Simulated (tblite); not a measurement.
Geometry relaxation of C₃H₇S (charge −1) (part 1 of 3)

System: C₃H₇S, charge −1.
Method: GFN2-xTB geometry optimisation, gas phase (tblite 0.8.0).

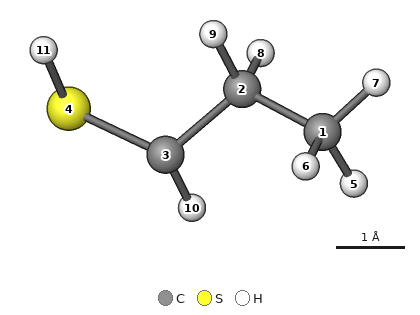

The starting structure (ball-and-stick view, seen at a tilt; atoms are numbered from 1 in the order of the input). Bond lengths as drawn: C–C 1.49 to 1.52 Å, C–H 1.09 to 1.13 Å, C–S 1.79 Å and H–S 1.37 Å.

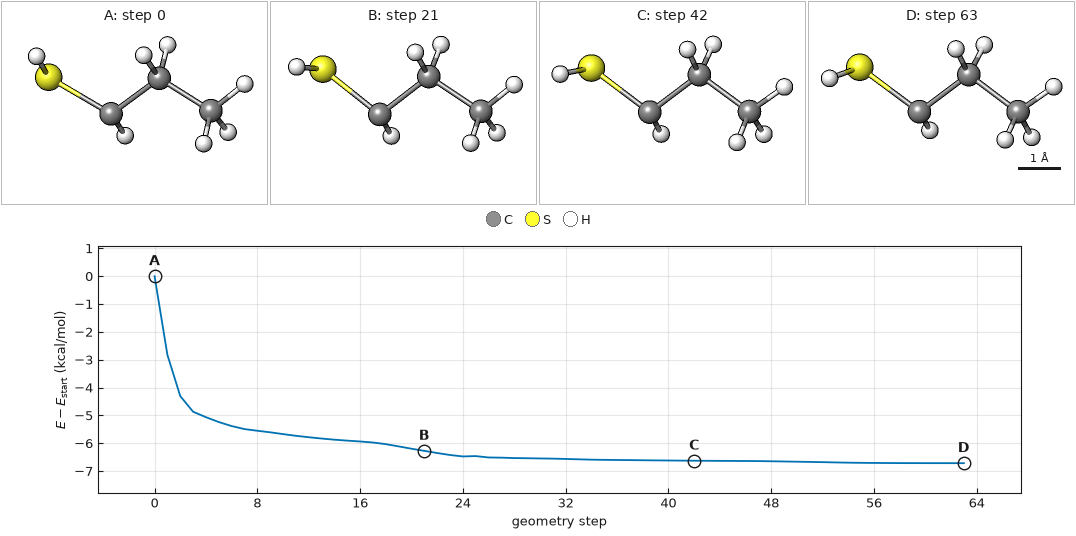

Frames of the relaxation (ball-and-stick view, seen at a tilt) above the curves, on which the letters mark them (steps are counted from 0).

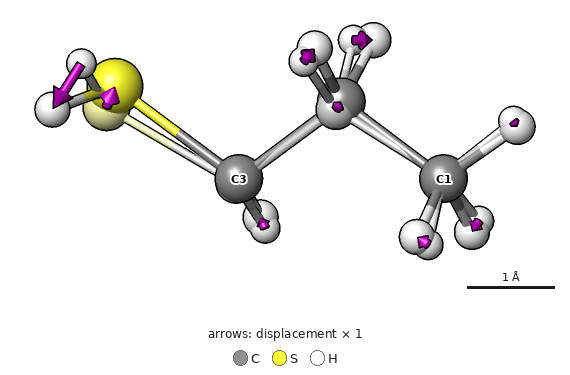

Start (faint) and end (solid) with the displacements as pink arrows, at true length (ball-and-stick view, seen at a tilt). The two geometries are laid on each other by the best rigid fit. The energy falls by 6.71 kcal/mol in 63 geometry steps. The largest force component goes from 1.7 to 0.006 eV/Å. H11 moves most after the best rigid fit: 0.62 Å. Largest moves by element: H 0.62 Å, S 0.29 Å, C 0.12 Å. Distances before and after: C1–C2 1.491 → 1.528 Å, C2–H9 1.133 → 1.100 Å, C3–S4 1.795 → 1.817 Å, C2–H8 1.090 → 1.111 Å. Among the angles that change: C2–C3–S4 116.7° → 109.0°, C3–C2–H8 108.6° → 115.6°, C1–C2–C3 114.3° → 109.5°. (Atoms are counted from 1 in the order of the input.)

The input that produced these results follows, with the program's output.

## Input
```
{"job": {"kind": "relax", "xc": "GFN2-xTB", "basis": "xTB"}, "charge": -1, "multiplicity": 1}
C     -1.561200    -0.162600    -0.045400
C     -0.119200    -0.530500     0.047500
C      0.838100     0.603900    -0.276600
S      2.589100     0.211700    -0.256000
H     -1.839500     0.149400    -1.053900
H     -1.840600     0.677300     0.623600
H     -2.229100    -0.996800     0.213300
H      0.127700    -1.384700    -0.583600
H      0.121000    -0.887900     1.095400
H      0.638500     0.944700    -1.309600
H      2.649600    -0.104500     1.073600
```

The first line tells a small driver script what to run in tblite; the rest is the geometry in Å.

Launched with:
```bash
OMP_NUM_THREADS=1 python <driver script> task.json out
```

## Output
```
step      E/eV     max force
  0    -363.32845    2.049
  1    -363.45099    1.418
  2    -363.51513    0.641
  3    -363.53946    0.451
  4    -363.54794    0.350
  5    -363.55552    0.267
  6    -363.56175    0.273
  7    -363.56649    0.197
  8    -363.56907    0.174
  9    -363.57150    0.175
 10    -363.57428    0.183
 11    -363.57691    0.162
 12    -363.57915    0.116
 13    -363.58118    0.140
 14    -363.58297    0.125
 15    -363.58446    0.121
 16    -363.58576    0.102
 17    -363.58738    0.137
 18    -363.58993    0.227
 19    -363.59343    0.251
 20    -363.59705    0.173
 21    -363.60038    0.173
 22    -363.60374    0.198
 23    -363.60683    0.228
 24    -363.60908    0.168
 25    -363.60852    0.253
 26    -363.61067    0.074
 27    -363.61095    0.059
 28    -363.61161    0.041
 29    -363.61185    0.043
 30    -363.61220    0.046
 31    -363.61248    0.057
 32    -363.61297    0.072
 33    -363.61354    0.062
 34    -363.61407    0.062
 35    -363.61439    0.046
 36    -363.61460    0.042
 37    -363.61479    0.035
 38    -363.61500    0.040
 39    -363.61521    0.044
 40    -363.61539    0.036
 41    -363.61556    0.030
 42    -363.61572    0.030
 43    -363.61586    0.031
 44    -363.61597    0.029
 45    -363.61606    0.025
 46    -363.61616    0.031
 47    -363.61632    0.045
 48    -363.61658    0.058
 49    -363.61691    0.057
 50    -363.61726    0.054
 51    -363.61759    0.048
 52    -363.61795    0.057
 53    -363.61838    0.061
 54    -363.61877    0.048
 55    -363.61903    0.035
 56    -363.61919    0.041
 57    -363.61931    0.035
 58    -363.61942    0.024
 59    -363.61947    0.015
 60    -363.61949    0.018
 61    -363.61951    0.013
 62    -363.61953    0.011
 63    -363.61955    0.007
```

## Trajectory as extended XYZ (Å, eV, eV/Å), 64 frames, from step=0 to step=63
```
11
Properties=species:S:1:pos:R:3:forces:R:3 step=0 energy=-363.32845
C    -1.5612   -0.1626   -0.0454   -1.1800   0.5080   0.1140
C    -0.1192   -0.5305    0.0475    1.7420  -0.7520   0.7730
C     0.8381    0.6039   -0.2766   -0.8830   1.6660   0.6550
S     2.5891    0.2117   -0.2560    0.1780  -0.8390   0.1080
H    -1.8395    0.1494   -1.0539    0.1520   0.0250  -0.0900
H    -1.8406    0.6773    0.6236    0.3820  -0.3520  -0.2400
H    -2.2291   -0.9968    0.2133    0.1620  -0.0420   0.0300
H     0.1277   -1.3847   -0.5836   -0.4540  -0.7720  -0.3610
H     0.1210   -0.8879    1.0954   -0.2680   0.2880  -0.5190
H     0.6385    0.9447   -1.3096    0.1830  -0.0330  -0.2090
H     2.6496   -0.1045    1.0736   -0.0160   0.3030  -0.2610
11
Properties=species:S:1:pos:R:3:forces:R:3 step=1 energy=-363.45099
C    -1.5780   -0.1554   -0.0437    0.1390  -0.1070   0.0070
C    -0.0944   -0.5412    0.0585    0.2680  -0.0260   0.0160
C     0.8255    0.6277   -0.2672   -0.5010   1.1610   0.6410
S     2.5917    0.1997   -0.2544   -0.0210  -0.6110   0.0660
H    -1.8374    0.1498   -1.0552    0.1130   0.0480  -0.1250
H    -1.8352    0.6723    0.6202    0.2250  -0.0280   0.0040
H    -2.2268   -0.9974    0.2138    0.0430  -0.0910   0.0510
H     0.1212   -1.3957   -0.5888   -0.3240  -0.5990  -0.2530
H     0.1172   -0.8838    1.0880   -0.0620   0.0740  -0.0230
H     0.6411    0.9442   -1.3126    0.1260  -0.0690  -0.1900
H     2.6493   -0.1001    1.0699   -0.0060   0.2500  -0.1930
11
Properties=species:S:1:pos:R:3:forces:R:3 step=2 energy=-363.51513
C    -1.5801   -0.1555   -0.0431    0.4590  -0.2570  -0.1020
C    -0.0805   -0.5452    0.0623   -0.3030   0.2390  -0.3980
C     0.8101    0.6615   -0.2497   -0.2020   0.5060   0.3370
S     2.5920    0.1821   -0.2525   -0.2310  -0.3450  -0.0120
H    -1.8341    0.1510   -1.0584    0.1230   0.0060  -0.0220
H    -1.8284    0.6701    0.6192    0.1700   0.0570   0.0730
H    -2.2251   -0.9996    0.2151    0.0310  -0.0750   0.0380
H     0.1118   -1.4128   -0.5962   -0.1980  -0.1890  -0.0400
H     0.1146   -0.8808    1.0851    0.0480  -0.0480   0.1990
H     0.6448    0.9425   -1.3178    0.0930  -0.0670  -0.0140
H     2.6491   -0.0931    1.0644    0.0100   0.1740  -0.0590
11
Properties=species:S:1:pos:R:3:forces:R:3 step=3 energy=-363.53946
C    -1.5752   -0.1592   -0.0447    0.3210  -0.1520  -0.0660
C    -0.0772   -0.5438    0.0576   -0.3500   0.2040  -0.1990
C     0.7988    0.6867   -0.2359   -0.0340   0.0330   0.0340
S     2.5877    0.1673   -0.2519   -0.3310  -0.1700  -0.0650
H    -1.8301    0.1515   -1.0600    0.1150  -0.0210   0.0130
H    -1.8216    0.6694    0.6197    0.1760  -0.0120   0.0190
H    -2.2234   -1.0019    0.2163    0.0620  -0.0420   0.0130
H     0.1036   -1.4238   -0.6001   -0.0950   0.0700   0.0460
H     0.1140   -0.8801    1.0868    0.0460  -0.0260   0.0440
H     0.6484    0.9405   -1.3202    0.0680  -0.0090   0.1140
H     2.6492   -0.0865    1.0608    0.0220   0.1240   0.0470
11
Properties=species:S:1:pos:R:3:forces:R:3 step=4 energy=-363.54794
C    -1.5698   -0.1621   -0.0461    0.0820  -0.0440  -0.0210
C    -0.0803   -0.5408    0.0540   -0.1620   0.0860  -0.0240
C     0.7942    0.6957   -0.2310    0.0070  -0.1320  -0.0490
S     2.5808    0.1593   -0.2528   -0.3220  -0.1220  -0.0610
H    -1.8268    0.1513   -1.0603    0.1030  -0.0290   0.0090
H    -1.8161    0.6685    0.6197    0.1740  -0.0530  -0.0160
H    -2.2216   -1.0033    0.2169    0.0830  -0.0200  -0.0040
H     0.0992   -1.4262   -0.6007   -0.0540   0.1530   0.0540
H     0.1143   -0.8799    1.0871    0.0210   0.0100  -0.0680
H     0.6508    0.9399   -1.3189    0.0440   0.0390   0.1110
H     2.6496   -0.0822    1.0605    0.0240   0.1130   0.0670
11
Properties=species:S:1:pos:R:3:forces:R:3 step=5 energy=-363.55552
C    -1.5645   -0.1651   -0.0475   -0.1610   0.0590   0.0160
C    -0.0854   -0.5370    0.0512    0.0780  -0.0490   0.1120
C     0.7903    0.7006   -0.2279    0.0180  -0.2080  -0.0680
S     2.5681    0.1498   -0.2548   -0.2420  -0.1090  -0.0310
H    -1.8218    0.1504   -1.0604    0.0780  -0.0280  -0.0140
H    -1.8077    0.6664    0.6193    0.1420  -0.0550  -0.0240
H    -2.2182   -1.0049    0.2173    0.0790  -0.0140  -0.0140
H     0.0943   -1.4251   -0.6002   -0.0160   0.1690   0.0260
H     0.1149   -0.8794    1.0856   -0.0040   0.0370  -0.1230
H     0.6537    0.9403   -1.3156    0.0080   0.0860   0.0630
H     2.6505   -0.0760    1.0615    0.0210   0.1120   0.0560
11
Properties=species:S:1:pos:R:3:forces:R:3 step=6 energy=-363.56175
C    -1.5621   -0.1671   -0.0487   -0.2470   0.1040   0.0330
C    -0.0891   -0.5342    0.0500    0.1900  -0.1230   0.1520
C     0.7874    0.7009   -0.2261    0.0140  -0.1910  -0.0530
S     2.5525    0.1394   -0.2570   -0.1090  -0.1190   0.0050
H    -1.8159    0.1492   -1.0609    0.0410  -0.0190  -0.0420
H    -1.7978    0.6640    0.6189    0.0780  -0.0130  -0.0010
H    -2.2139   -1.0067    0.2174    0.0430  -0.0230  -0.0140
H     0.0898   -1.4210   -0.5994    0.0210   0.1160  -0.0280
H     0.1155   -0.8784    1.0825   -0.0140   0.0370  -0.0930
H     0.6563    0.9423   -1.3117   -0.0320   0.1150   0.0100
H     2.6516   -0.0685    1.0634    0.0160   0.1160   0.0320
11
Properties=species:S:1:pos:R:3:forces:R:3 step=7 energy=-363.56649
C    -1.5628   -0.1676   -0.0492   -0.1630   0.0790   0.0290
C    -0.0905   -0.5332    0.0506    0.1310  -0.1140   0.0940
C     0.7854    0.6977   -0.2253    0.0100  -0.1080  -0.0280
S     2.5376    0.1283   -0.2588    0.0370  -0.1360   0.0250
H    -1.8104    0.1480   -1.0622    0.0020  -0.0060  -0.0530
H    -1.7884    0.6623    0.6189    0.0030   0.0440   0.0310
H    -2.2098   -1.0087    0.2173   -0.0070  -0.0280  -0.0080
H     0.0865   -1.4156   -0.5993    0.0490   0.0250  -0.0810
H     0.1160   -0.8773    1.0792   -0.0060   0.0080  -0.0040
H     0.6578    0.9461   -1.3083   -0.0650   0.1160  -0.0190
H     2.6529   -0.0598    1.0656    0.0100   0.1200   0.0130
11
Properties=species:S:1:pos:R:3:forces:R:3 step=8 energy=-363.56907
C    -1.5651   -0.1669   -0.0491   -0.0330   0.0260   0.0150
C    -0.0901   -0.5342    0.0519    0.0120  -0.0610   0.0060
C     0.7848    0.6938   -0.2256    0.0180  -0.0330  -0.0100
S     2.5306    0.1203   -0.2593    0.1040  -0.1380   0.0180
H    -1.8075    0.1472   -1.0637   -0.0160  -0.0010  -0.0340
H    -1.7837    0.6625    0.6196   -0.0400   0.0660   0.0410
H    -2.2080   -1.0104    0.2171   -0.0360  -0.0160  -0.0040
H     0.0858   -1.4123   -0.6006    0.0520  -0.0340  -0.0930
H     0.1163   -0.8768    1.0780    0.0040  -0.0220   0.0600
H     0.6573    0.9501   -1.3068   -0.0740   0.0920  -0.0120
H     2.6537   -0.0532    1.0671    0.0080   0.1200   0.0130
11
Properties=species:S:1:pos:R:3:forces:R:3 step=9 energy=-363.57150
C    -1.5675   -0.1658   -0.0487    0.0830  -0.0260   0.0010
C    -0.0897   -0.5363    0.0531   -0.0880  -0.0010  -0.0720
C     0.7847    0.6897   -0.2262    0.0370   0.0240   0.0050
S     2.5267    0.1105   -0.2595    0.1240  -0.1240   0.0010
H    -1.8054    0.1465   -1.0657   -0.0280   0.0020   0.0050
H    -1.7804    0.6640    0.6210   -0.0650   0.0570   0.0270
H    -2.2072   -1.0120    0.2168   -0.0530   0.0120  -0.0010
H     0.0863   -1.4101   -0.6037    0.0400  -0.0680  -0.0760
H     0.1167   -0.8768    1.0781    0.0090  -0.0480   0.0820
H     0.6553    0.9555   -1.3056   -0.0690   0.0540   0.0110
H     2.6546   -0.0450    1.0687    0.0100   0.1160   0.0180
11
Properties=species:S:1:pos:R:3:forces:R:3 step=10 energy=-363.57428
C    -1.5695   -0.1647   -0.0481    0.1560  -0.0630  -0.0110
C    -0.0903   -0.5390    0.0535   -0.1320   0.0500  -0.1170
C     0.7854    0.6853   -0.2267    0.0640   0.0550   0.0180
S     2.5242    0.0962   -0.2597    0.1030  -0.0900  -0.0110
H    -1.8033    0.1456   -1.0678   -0.0370   0.0050   0.0530
H    -1.7777    0.6665    0.6230   -0.0780   0.0180  -0.0090
H    -2.2071   -1.0135    0.2165   -0.0600   0.0520   0.0010
H     0.0876   -1.4088   -0.6088    0.0140  -0.0760  -0.0320
H     0.1172   -0.8778    1.0793    0.0030  -0.0650   0.0500
H     0.6516    0.9630   -1.3038   -0.0510   0.0050   0.0430
H     2.6560   -0.0326    1.0710    0.0170   0.1080   0.0150
11
Properties=species:S:1:pos:R:3:forces:R:3 step=11 energy=-363.57691
C    -1.5699   -0.1642   -0.0475    0.1480  -0.0650  -0.0140
C    -0.0917   -0.5416    0.0527   -0.0890   0.0670  -0.1040
C     0.7871    0.6819   -0.2269    0.0820   0.0430   0.0280
S     2.5234    0.0797   -0.2601    0.0530  -0.0440  -0.0090
H    -1.8019    0.1449   -1.0689   -0.0440   0.0100   0.0830
H    -1.7761    0.6690    0.6245   -0.0740  -0.0330  -0.0490
H    -2.2079   -1.0140    0.2161   -0.0560   0.0830   0.0040
H     0.0890   -1.4088   -0.6145   -0.0160  -0.0540   0.0220
H     0.1175   -0.8797    1.0806   -0.0110  -0.0660  -0.0260
H     0.6470    0.9708   -1.3012   -0.0210  -0.0380   0.0670
H     2.6577   -0.0178    1.0735    0.0280   0.0970  -0.0020
11
Properties=species:S:1:pos:R:3:forces:R:3 step=12 energy=-363.57915
C    -1.5687   -0.1645   -0.0472    0.0700  -0.0350  -0.0120
C    -0.0932   -0.5431    0.0508    0.0040   0.0460  -0.0480
C     0.7901    0.6797   -0.2264    0.0770   0.0020   0.0330
S     2.5241    0.0650   -0.2603    0.0000   0.0010   0.0010
H    -1.8017    0.1444   -1.0683   -0.0450   0.0160   0.0760
H    -1.7763    0.6704    0.6247   -0.0540  -0.0660  -0.0700
H    -2.2098   -1.0128    0.2159   -0.0430   0.0870   0.0070
H     0.0899   -1.4098   -0.6190   -0.0400  -0.0180   0.0590
H     0.1173   -0.8824    1.0808   -0.0230  -0.0570  -0.0980
H     0.6427    0.9767   -1.2979    0.0130  -0.0590   0.0720
H     2.6597   -0.0035    1.0755    0.0400   0.0840  -0.0200
11
Properties=species:S:1:pos:R:3:forces:R:3 step=13 energy=-363.58118
C    -1.5665   -0.1653   -0.0471   -0.0310   0.0070  -0.0090
C    -0.0940   -0.5437    0.0483    0.0850   0.0040   0.0170
C     0.7940    0.6782   -0.2254    0.0510  -0.0420   0.0330
S     2.5254    0.0532   -0.2603   -0.0370   0.0360   0.0080
H    -1.8027    0.1445   -1.0664   -0.0410   0.0230   0.0360
H    -1.7779    0.6703    0.6236   -0.0260  -0.0690  -0.0620
H    -2.2123   -1.0100    0.2158   -0.0250   0.0620   0.0120
H     0.0899   -1.4114   -0.6217   -0.0500   0.0130   0.0670
H     0.1167   -0.8859    1.0790   -0.0270  -0.0450  -0.1300
H     0.6393    0.9803   -1.2939    0.0470  -0.0600   0.0590
H     2.6622    0.0099    1.0765    0.0540   0.0710  -0.0300
11
Properties=species:S:1:pos:R:3:forces:R:3 step=14 energy=-363.58297
C    -1.5646   -0.1661   -0.0473   -0.1020   0.0400  -0.0090
C    -0.0937   -0.5437    0.0461    0.1040  -0.0360   0.0600
C     0.7986    0.6762   -0.2237    0.0130  -0.0650   0.0290
S     2.5263    0.0442   -0.2602   -0.0460   0.0540   0.0090
H    -1.8045    0.1451   -1.0640   -0.0340   0.0270  -0.0180
H    -1.7802    0.6690    0.6214    0.0000  -0.0380  -0.0290
H    -2.2153   -1.0064    0.2161   -0.0090   0.0200   0.0150
H     0.0890   -1.4127   -0.6226   -0.0470   0.0250   0.0440
H     0.1157   -0.8899    1.0754   -0.0190  -0.0400  -0.1050
H     0.6373    0.9820   -1.2894    0.0730  -0.0480   0.0350
H     2.6654    0.0225    1.0767    0.0680   0.0600  -0.0300
11
Properties=species:S:1:pos:R:3:forces:R:3 step=15 energy=-363.58446
C    -1.5639   -0.1665   -0.0478   -0.1100   0.0480  -0.0110
C    -0.0926   -0.5440    0.0447    0.0490  -0.0540   0.0600
C     0.8026    0.6734   -0.2218   -0.0240  -0.0580   0.0240
S     2.5260    0.0379   -0.2601   -0.0260   0.0570   0.0090
H    -1.8067    0.1461   -1.0624   -0.0270   0.0270  -0.0600
H    -1.7821    0.6675    0.6192    0.0140   0.0080   0.0120
H    -2.2179   -1.0030    0.2166    0.0010  -0.0190   0.0140
H     0.0874   -1.4134   -0.6224   -0.0370   0.0130   0.0030
H     0.1147   -0.8943    1.0708   -0.0060  -0.0430  -0.0360
H     0.6373    0.9823   -1.2848    0.0850  -0.0320   0.0100
H     2.6695    0.0341    1.0764    0.0800   0.0520  -0.0250
11
Properties=species:S:1:pos:R:3:forces:R:3 step=16 energy=-363.58576
C    -1.5648   -0.1662   -0.0485   -0.0700   0.0340  -0.0140
C    -0.0918   -0.5449    0.0442   -0.0380  -0.0480   0.0270
C     0.8057    0.6699   -0.2197   -0.0490  -0.0320   0.0200
S     2.5249    0.0333   -0.2599    0.0060   0.0510   0.0110
H    -1.8089    0.1475   -1.0621   -0.0180   0.0210  -0.0720
H    -1.7833    0.6665    0.6177    0.0170   0.0490   0.0420
H    -2.2201   -1.0006    0.2173    0.0040  -0.0420   0.0080
H     0.0852   -1.4137   -0.6224   -0.0270  -0.0100  -0.0370
H     0.1138   -0.8990    1.0666    0.0030  -0.0490   0.0410
H     0.6388    0.9820   -1.2806    0.0840  -0.0200  -0.0090
H     2.6745    0.0453    1.0759    0.0890   0.0460  -0.0170
11
Properties=species:S:1:pos:R:3:forces:R:3 step=17 energy=-363.58738
C    -1.5670   -0.1652   -0.0497   -0.0040   0.0080  -0.0120
C    -0.0919   -0.5469    0.0440   -0.1320  -0.0290  -0.0200
C     0.8084    0.6648   -0.2167   -0.0670   0.0020   0.0140
S     2.5236    0.0281   -0.2595    0.0400   0.0420   0.0170
H    -1.8118    0.1494   -1.0632   -0.0070   0.0090  -0.0580
H    -1.7842    0.6663    0.6168    0.0170   0.0780   0.0600
H    -2.2226   -0.9985    0.2183    0.0040  -0.0490  -0.0040
H     0.0821   -1.4142   -0.6233   -0.0220  -0.0350  -0.0750
H     0.1128   -0.9057    1.0624    0.0020  -0.0530   0.1120
H     0.6423    0.9816   -1.2755    0.0710  -0.0110  -0.0260
H     2.6826    0.0604    1.0749    0.0980   0.0390  -0.0080
```

Run time: the GFN2-xTB geometry optimisation behind this (11 atoms in its input) took 0.36 s (wall time) on one thread of Arm Neoverse N1. The host was shared with other jobs, which can slow a run.
